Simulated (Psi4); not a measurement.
# Geometry relaxation, with input and output: C2H2F

C2H2F, multiplicity 2, SMILES C=[C]F, computed with CAM-B3LYP/pcseg-1, UKS, dispersion D3(BJ) (Psi4 1.11).

The geometry comes from this level: PBE0-D4/def2-TZVP (4 decimals).

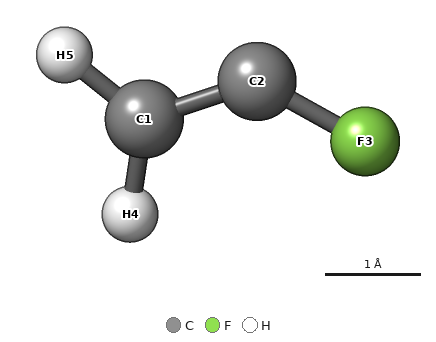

The structure as given in the input (ball-and-stick view, seen at a tilt; atoms are numbered from 1 in the order of the input). Bond lengths as drawn: C–C 1.31 Å, C–F 1.30 Å and C–H 1.08 to 1.09 Å.

**Input file (c2h2f_ase.py)**
```python
import numpy as np
from ase.calculators.psi4 import Psi4
from ase.io import read
from ase.optimize import BFGS

a = read('c2h2f.sdf')
calc = Psi4(atoms=a, method='cam-b3lyp-d3bj', basis='pcseg-1', memory='1600MB', num_threads=1, charge=0, multiplicity=2, label='calc', reference='uks')
a.calc = calc

opt = BFGS(a)
done = opt.run(fmax=0.05, steps=60)
print('converged:', done)
for s, p in zip(a.symbols, a.positions):
    print(f'{s:2s} {p[0]:12.6f} {p[1]:12.6f} {p[2]:12.6f}')
```

**File c2h2f.sdf**
```

     RDKit          3D

  5  4  0  0  0  0  0  0  0  0999 V2000
    0.4882   -0.2004    0.0084 C   0  0  0  0  0  3  0  0  0  0  0  0
   -0.5927    0.3937    0.4471 C   0  0  0  0  0  2  0  0  0  0  0  0
   -1.7256    0.6295   -0.1489 F   0  0  0  0  0  0  0  0  0  0  0  0
    0.5347   -0.5904   -1.0054 H   0  0  0  0  0  0  0  0  0  0  0  0
    1.3452   -0.3062    0.6575 H   0  0  0  0  0  0  0  0  0  0  0  0
  2  1  1  0
  3  2  1  0
  4  1  1  0
  5  1  1  0
M  RAD  2   1   2   2   3
M  END
$$$$
```

Run as:
```bash
python c2h2f_ase.py
```

**Log**
```
gradient() will perform analytic gradient computation.

   => Loading Basis Set <=

    Name: PCSEG-1
    Role: ORBITAL
    Keyword: BASIS

   => CAM-B3LYP-D3(BJ): Empirical Dispersion <=

        s6 =       1.000000
        s8 =       2.067400
        a1 =       0.370800
        a2 =       5.474300

         ---------------------------------------------------------
                                   SCF
                              UKS Reference
                        1 Threads,   1525 MiB Core
         ---------------------------------------------------------

  ==> Geometry <==

    Molecular point group: c1
    Full point group: C1

    Geometry (in Angstrom), charge = 0, multiplicity = 2:

       Center              X                  Y                   Z               Mass
    ------------   -----------------  -----------------  -----------------  -----------------
         C            1.204526760727    -0.498226424385    -0.041811989289    12.000000000000
         C            0.124104664750     0.097506673126     0.401921232064    12.000000000000
         F           -1.015133311981     0.332408600818    -0.203515720099    18.998403162730
         H            1.250280475242    -0.889871870125    -1.060887253028     1.007825032230
         H            2.066103532228    -0.605026103048     0.609581522006     1.007825032230

  Running in c1 symmetry.

  Rotational constants: A =      3.80734  B =      0.34237  C =      0.31413 [cm^-1]
  Rotational constants: A = 114141.05417  B =  10264.13381  C =   9417.28454 [MHz]
  Nuclear repulsion =   60.697906164319697

  Charge       = 0
  Multiplicity = 2
  Electrons    = 23
  Nalpha       = 12
  Nbeta        = 11

  ==> Algorithm <==

  SCF Algorithm Type is DF.
  DIIS enabled.
  MOM disabled.
  Fractional occupation disabled.
  Guess Type is SAD.
  Energy threshold   = 1.00e-08
  Density threshold  = 1.00e-08
  Integral threshold = 1.00e-12

  ==> Primary Basis <==

  Basis Set: PCSEG-1
    Blend: PCSEG-1
    Number of shells: 24
    Number of basis functions: 52
    Number of Cartesian functions: 55
    Spherical Harmonics?: true
    Max angular momentum: 2

  ==> DFT Potential <==

   => LibXC <=

    Version 7.1.2

   => Composite Functional: CAM-B3LYP-D3BJ2B <=

    CAM-B3LYP-d3bj2b Hyb-GGA Exchange-Correlation Functional

    Deriv               =              1
    GGA                 =           TRUE
    Meta                =          FALSE

    Exchange Hybrid     =           TRUE
    MP2 Hybrid          =          FALSE

   => Exchange Functionals <=

    0.3500         Becke 88 [omega = 0.3300]
    0.4600   Short-range recipe for B88 functional - erf [omega = 0.3300]

   => Exact (HF) Exchange <=

    0.4600            HF,LR [omega = 0.3300]
    0.1900               HF

   => Correlation Functionals <=

    0.1900   Vosko, Wilk & Nusair (VWN5)
    0.8100   Lee, Yang & Parr

   => LibXC Density Thresholds  <==

    XC_HYB_GGA_XC_CAM_B3LYP:  1.00E-14

   => Molecular Quadrature <=

    Radial Scheme          =       TREUTLER
    Pruning Scheme         =           NONE
    Nuclear Scheme         =       TREUTLER

    Blocking Scheme        =         OCTREE
    BS radius alpha        =              1
    Pruning alpha          =              1
    Radial Points          =             75
    Spherical Points       =            302
    Total Points           =         108844
    Total Blocks           =            867
    Max Points             =            256
    Max Functions          =             52
    Weights Tolerance      =       1.00E-15

   => Loading Basis Set <=

    Name: (PCSEG-1 AUX)
    Role: JKFIT
    Keyword: DF_BASIS_SCF

  ==> Integral Setup <==

  DFHelper Memory: AOs need 0.017 GiB; user supplied 0.973 GiB.
  SCF_SUBTYPE=INCORE selected. In-core MEM_DF algorithm will be used.
  Using in-core AOs.

  ==> MemDFJK: Density-Fitted J/K Matrices <==

    J tasked:                   Yes
    K tasked:                   Yes
    wK tasked:                  Yes
    Omega:                3.300E-01
    Memory [MiB]:               996
    Algorithm:                 Core
    Schwarz Cutoff:           1E-12
    Mask sparsity (%):       0.2959
    Fitting Condition:        1E-10

   => Auxiliary Basis Set <=

  Basis Set: (PCSEG-1 AUX)
    Blend: DEF2-UNIVERSAL-JKFIT
    Number of shells: 87
    Number of basis functions: 263
    Number of Cartesian functions: 311
    Spherical Harmonics?: true
    Max angular momentum: 4

  Cached 100.0% of DFT collocation blocks in 0.144 [GiB].

  Minimum eigenvalue in the overlap matrix is 5.0740209692E-03.
  Reciprocal condition number of the overlap matrix is 1.1231482137E-03.
    Using symmetric orthogonalization.

  ==> Pre-Iterations <==

  SCF Guess: Superposition of Atomic Densities via on-the-fly atomic UHF (no occupation information).

   -------------------------
    Irrep   Nso     Nmo
   -------------------------
     A         52      52
   -------------------------
    Total      52      52
   -------------------------

  ==> Iterations <==

                           Total Energy        Delta E     RMS |[F,P]|

   @DF-UKS iter SAD:  -176.47900208146046   -1.76479e+02   0.00000e+00
   @DF-UKS iter   1:  -176.89111691696041   -4.12115e-01   1.01695e-02 DIIS/ADIIS
   @DF-UKS iter   2:  -176.90538021852029   -1.42633e-02   9.58306e-03 DIIS/ADIIS
   @DF-UKS iter   3:  -177.03461365858828   -1.29233e-01   1.68463e-03 DIIS/ADIIS
   @DF-UKS iter   4:  -177.03836646068186   -3.75280e-03   3.97478e-04 DIIS/ADIIS
   @DF-UKS iter   5:  -177.03863642096940   -2.69960e-04   1.72401e-04 DIIS/ADIIS
   @DF-UKS iter   6:  -177.03869630166773   -5.98807e-05   8.26612e-05 DIIS
   @DF-UKS iter   7:  -177.03873444069129   -3.81390e-05   3.96689e-05 DIIS
   @DF-UKS iter   8:  -177.03875876882231   -2.43281e-05   1.81459e-05 DIIS
   @DF-UKS iter   9:  -177.03876445852268   -5.68970e-06   4.44550e-06 DIIS
   @DF-UKS iter  10:  -177.03876468235296   -2.23830e-07   1.04132e-06 DIIS
   @DF-UKS iter  11:  -177.03876468746301   -5.11005e-09   2.67968e-07 DIIS
   @DF-UKS iter  12:  -177.03876468776119   -2.98172e-10   6.65108e-08 DIIS
   @DF-UKS iter  13:  -177.03876468777895   -1.77636e-11   1.36479e-08 DIIS
   @DF-UKS iter  14:  -177.03876468777958   -6.25278e-13   5.32238e-09 DIIS
  Energy and wave function converged.

  ==> Post-Iterations <==

   Electrons on quadrature grid:
      Nalpha   =   12.0000057872 ; deviation = 5.787e-06
      Nbeta    =   11.0000060992 ; deviation = 6.099e-06
      Ntotal   =   23.0000118864 ; deviation = 1.189e-05

   @Spin Contamination Metric:   1.148829709E-02
   @S^2 Expected:                7.500000000E-01
   @S^2 Observed:                7.614882971E-01
   @S   Expected:                5.000000000E-01
   @S   Observed:                5.000000000E-01

    Orbital Energies [Eh]
    ---------------------

    Alpha Occupied:

       1A    -24.803294     2A    -10.367235     3A    -10.266350
       4A     -1.362077     5A     -0.871880     6A     -0.703287
       7A     -0.597123     8A     -0.579410     9A     -0.577593
      10A     -0.503260    11A     -0.347472    12A     -0.341380

    Alpha Virtual:

      13A      0.055505    14A      0.109722    15A      0.133956
      16A      0.208304    17A      0.279001    18A      0.427290
      19A      0.460881    20A      0.506470    21A      0.544485
      22A      0.555162    23A      0.650021    24A      0.681256
      25A      0.715610    26A      0.782125    27A      0.990386
      28A      1.104256    29A      1.122542    30A      1.236491
      31A      1.410809    32A      1.447131    33A      1.658559
      34A      1.689399    35A      1.805789    36A      1.896220
      37A      1.968900    38A      2.020408    39A      2.079821
      40A      2.149329    41A      2.371699    42A      2.395798
      43A      2.476729    44A      2.498324    45A      2.575484
      46A      2.582695    47A      2.752653    48A      2.959654
      49A      3.053615    50A      3.252868    51A      3.343465
      52A      3.527244

    Beta Occupied:

       1A    -24.798157     2A    -10.349620     3A    -10.266515
       4A     -1.350183     5A     -0.855568     6A     -0.687775
       7A     -0.570893     8A     -0.568584     9A     -0.556570
      10A     -0.494262    11A     -0.340349

    Beta Virtual:

      12A     -0.052054    13A      0.074896    14A      0.111515
      15A      0.141930    16A      0.220185    17A      0.285780
      18A      0.446057    19A      0.467233    20A      0.535563
      21A      0.553959    22A      0.559508    23A      0.678270
      24A      0.690581    25A      0.727979    26A      0.786531
      27A      1.002874    28A      1.113396    29A      1.127249
      30A      1.245451    31A      1.414909    32A      1.463329
      33A      1.703687    34A      1.728958    35A      1.821936
      36A      1.909880    37A      1.979291    38A      2.033244
      39A      2.093604    40A      2.155940    41A      2.384384
      42A      2.400776    43A      2.478394    44A      2.508033
      45A      2.587317    46A      2.604928    47A      2.761615
      48A      2.971171    49A      3.071840    50A      3.263691
      51A      3.350410    52A      3.540759

    Final Occupation by Irrep:
              A
    DOCC [    11 ]
    SOCC [     1 ]
    NA   [    12 ]
    NB   [    11 ]

  @DF-UKS Final Energy:  -177.03876468777958

   => Energetics <=

    Nuclear Repulsion Energy =             60.6979061643196971
    One-Electron Energy =                -362.2914390178758595
    Two-Electron Energy =                 140.6354397232572069
    DFT Exchange-Correlation Energy =     -16.0793414372960015
    Empirical Dispersion Energy =          -0.0013301201846421
    VV10 Nonlocal Energy =                  0.0000000000000000
    Total Energy =                       -177.0387646877795760

  UHF NO Occupations:
  HONO-2 :   10  A 1.9994873
  HONO-1 :   11  A 1.9951142
  HONO-0 :   12  A 1.0000000
  LUNO+0 :   13  A 0.0048858
  LUNO+1 :   14  A 0.0005127
  LUNO+2 :   15  A 0.0001848
  LUNO+3 :   16  A 0.0000991

Computation Completed

Properties will be evaluated at   0.000000,   0.000000,   0.000000 [a0]

Properties computed using the SCF density matrix

 Multipole Moments:

 ------------------------------------------------------------------------------------
     Multipole            Electronic (a.u.)      Nuclear  (a.u.)        Total (a.u.)
 ------------------------------------------------------------------------------------

 L = 1.  Multiply by 2.5417464519 to convert [e a0] to [Debye]
 Dipole X            :         -3.7008775            4.0666391            0.3657617
 Dipole Y            :          1.5434676           -1.7150003           -0.1715327
 Dipole Z            :          0.1631258           -0.2310979           -0.0679722
 Magnitude           :                                                    0.4096648

 ------------------------------------------------------------------------------------

	total time  =          4 seconds =       0.07 minutes

         ------------------------------------------------------------
                                   SCF GRAD
         ------------------------------------------------------------

  ==> Geometry <==

    Molecular point group: c1
    Full point group: C1

    Geometry (in Angstrom), charge = 0, multiplicity = 2:

       Center              X                  Y                   Z               Mass
    ------------   -----------------  -----------------  -----------------  -----------------
         C            1.204526760727    -0.498226424385    -0.041811989289    12.000000000000
         C            0.124104664750     0.097506673126     0.401921232064    12.000000000000
         F           -1.015133311981     0.332408600818    -0.203515720099    18.998403162730
         H            1.250280475242    -0.889871870125    -1.060887253028     1.007825032230
         H            2.066103532228    -0.605026103048     0.609581522006     1.007825032230

  Nuclear repulsion =   60.697906164319697

  ==> Basis Set <==

  Basis Set: PCSEG-1
    Blend: PCSEG-1
    Number of shells: 24
    Number of basis functions: 52
    Number of Cartesian functions: 55
    Spherical Harmonics?: true
    Max angular momentum: 2

  ==> DFJKGrad: Density-Fitted SCF Gradients <==

    Gradient:                    1
    J tasked:                  Yes
    K tasked:                  Yes
    wK tasked:                 Yes
    Omega:               3.300E-01
    Integrals threads:           1
    Memory [MiB]:             1144
    Schwarz Cutoff:          1E-12
    Fitting Condition:       1E-10

   => Auxiliary Basis Set <=

  Basis Set: (PCSEG-1 AUX)
    Blend: DEF2-UNIVERSAL-JKFIT
    Number of shells: 87
    Number of basis functions: 263
    Number of Cartesian functions: 311
    Spherical Harmonics?: true
    Max angular momentum: 4

  ==> DFT Potential <==

   => LibXC <=

    Version 7.1.2

   => Composite Functional: CAM-B3LYP-D3BJ2B <=

    CAM-B3LYP-d3bj2b Hyb-GGA Exchange-Correlation Functional

    Deriv               =              1
    GGA                 =           TRUE
    Meta                =          FALSE

    Exchange Hybrid     =           TRUE
    MP2 Hybrid          =          FALSE

   => Exchange Functionals <=

    0.3500         Becke 88 [omega = 0.3300]
    0.4600   Short-range recipe for B88 functional - erf [omega = 0.3300]

   => Exact (HF) Exchange <=

    0.4600            HF,LR [omega = 0.3300]
    0.1900               HF

   => Correlation Functionals <=

    0.1900   Vosko, Wilk & Nusair (VWN5)
    0.8100   Lee, Yang & Parr

   => LibXC Density Thresholds  <==

    XC_HYB_GGA_XC_CAM_B3LYP:  1.00E-14

   => Molecular Quadrature <=

    Radial Scheme          =       TREUTLER
    Pruning Scheme         =           NONE
    Nuclear Scheme         =       TREUTLER

    Blocking Scheme        =         OCTREE
    BS radius alpha        =              1
    Pruning alpha          =              1
    Radial Points          =             75
    Spherical Points       =            302
    Total Points           =         108844
    Total Blocks           =            867
    Max Points             =            256
    Max Functions          =             52
    Weights Tolerance      =       1.00E-15

  -Total Gradient:
     Atom            X                  Y                   Z
    ------   -----------------  -----------------  -----------------
       1        0.000080277225    -0.000104427628    -0.000191708725
       2       -0.000104990622     0.000079771230     0.000092222585
       3        0.000202108382     0.000041517410     0.000340539468
       4        0.000397285853    -0.000240157131    -0.000224639758
       5       -0.000481669243     0.000197175031     0.000013899032

	total time  =          1 seconds =       0.02 minutes
```

**Standard output**
```
Step     Time          Energy          fmax
BFGS:    0 18:31:21    -4817.466655        0.449912
BFGS:    1 18:31:25    -4817.469270        0.327290
BFGS:    2 18:31:29    -4817.469959        0.151433
BFGS:    3 18:31:34    -4817.470167        0.026773
converged: True
C      0.488468    -0.200332     0.008858
C     -0.591954     0.395401     0.452591
F     -1.731192     0.630303    -0.152846
H      0.534222    -0.591978    -1.010218
H      1.350045    -0.307132     0.660251
```

**Trajectory as extended XYZ (Å, eV, eV/Å), 4 frames, from step=0 to step=3**
```
5
Properties=species:S:1:pos:R:3:forces:R:3 step=0 energy=-4817.46669
C     0.4882   -0.2004    0.0084   -0.0568   0.0207  -0.0063
C    -0.5927    0.3937    0.4471    0.2621   0.0045   0.2998
F    -1.7256    0.6295   -0.1489   -0.3779   0.0655  -0.2351
H     0.5347   -0.5904   -1.0054   -0.0009  -0.0641  -0.1756
H     1.3452   -0.3062    0.6575    0.1688  -0.0252   0.1157
5
Properties=species:S:1:pos:R:3:forces:R:3 step=1 energy=-4817.46931
C     0.4888   -0.2006    0.0086    0.1759  -0.0789  -0.0231
C    -0.5875    0.3933    0.4517   -0.2908   0.1380   0.0593
F    -1.7296    0.6300   -0.1519    0.0551  -0.0173   0.0127
H     0.5361   -0.5918   -1.0076   -0.0180  -0.0225  -0.0809
H     1.3491   -0.3070    0.6595    0.0729  -0.0180   0.0307
5
Properties=species:S:1:pos:R:3:forces:R:3 step=2 energy=-4817.47000
C     0.4913   -0.2017    0.0082   -0.1086   0.0720   0.0772
C    -0.5897    0.3948    0.4535    0.0228  -0.0335  -0.0660
F    -1.7298    0.6298   -0.1528    0.0351  -0.0107   0.0089
H     0.5364   -0.5925   -1.0094   -0.0170  -0.0081  -0.0404
H     1.3511   -0.3076    0.6602    0.0629  -0.0183   0.0186
5
Properties=species:S:1:pos:R:3:forces:R:3 step=3 energy=-4817.47021
C     0.4905   -0.2011    0.0090   -0.0041   0.0054   0.0099
C    -0.5900    0.3946    0.4527    0.0054  -0.0041  -0.0047
F    -1.7292    0.6295   -0.1527   -0.0104  -0.0021  -0.0175
H     0.5362   -0.5927   -1.0101   -0.0204   0.0123   0.0115
H     1.3520   -0.3079    0.6604    0.0248  -0.0101  -0.0007
```

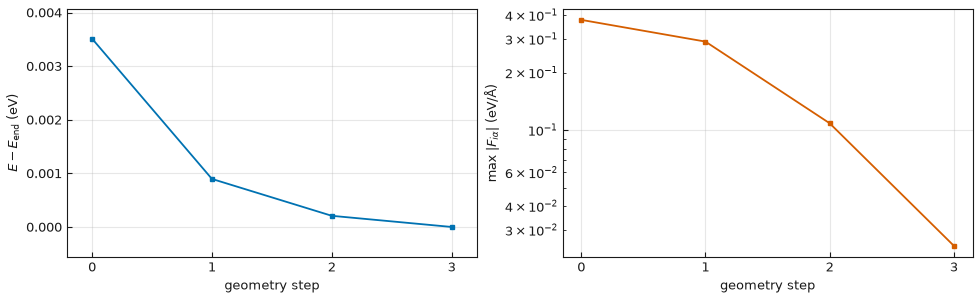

Progress of the relaxation, step by step (steps are counted from 0). Over 3 geometry steps the energy falls by 0.004 eV. Largest force component: 0.38 eV/Å at the start, 0.025 eV/Å at the end. The largest move after the best rigid fit is that of F3, 0.007 Å. By element the largest moves are F 0.007 Å, C 0.006 Å, H 0.006 Å. Distances before and after: C2–F3 1.302 → 1.311 Å, C1–H4 1.087 → 1.093 Å, C1–H5 1.080 → 1.085 Å. (Atoms are counted from 1 in the order of the input.)

**Key numbers**

- outcome: converged
- total energy: −177.038765 hartree
- dispersion energy: −0.001330 hartree
- basis functions: 52
- ⟨S²⟩: 0.761
- dipole moment: 1.04 D
- hardware: 1 thread of Intel Xeon (Granite Rapids), 64 GiB of memory available, shared host
- wall time: 20 s
- peak memory: 0.44 GiB
